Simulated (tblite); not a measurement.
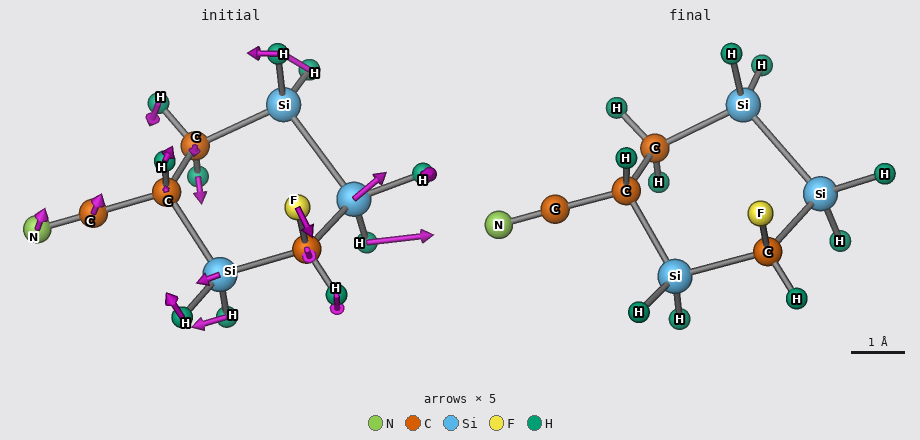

The structure of C$_{4}$H$_{10}$FNSi$_{3}$ before (left) and after (right) a relaxation, at one scale. The purple arrows give the displacements, magnified 5 times.

A ball-and-stick model, seen at a tilt.

These are results of GFN2-xTB geometry optimisation, gas phase (tblite), not measurements. 

> Summarise the run.

After 65 geometry steps the energy has fallen by 0.377 eV. An H atom moves most after the best rigid fit: 0.27 Å. By element the largest moves are H 0.27 Å, Si 0.17 Å, F 0.13 Å, C 0.12 Å, N 0.11 Å. Some distances before and after: C–Si 1.839 → 1.930 Å, C–Si 1.851 → 1.916 Å, C–C 1.494 → 1.432 Å, C–F 1.371 → 1.407 Å. Among the angles between lasting bonds that change: Si–Si–H 109.7° → 117.2°, Si–C–Si 109.3° → 116.5°, Si–Si–H 109.2° → 116.0°. The run took 0.68 s on 1 thread of Arm Neoverse V1, with other jobs on the host.
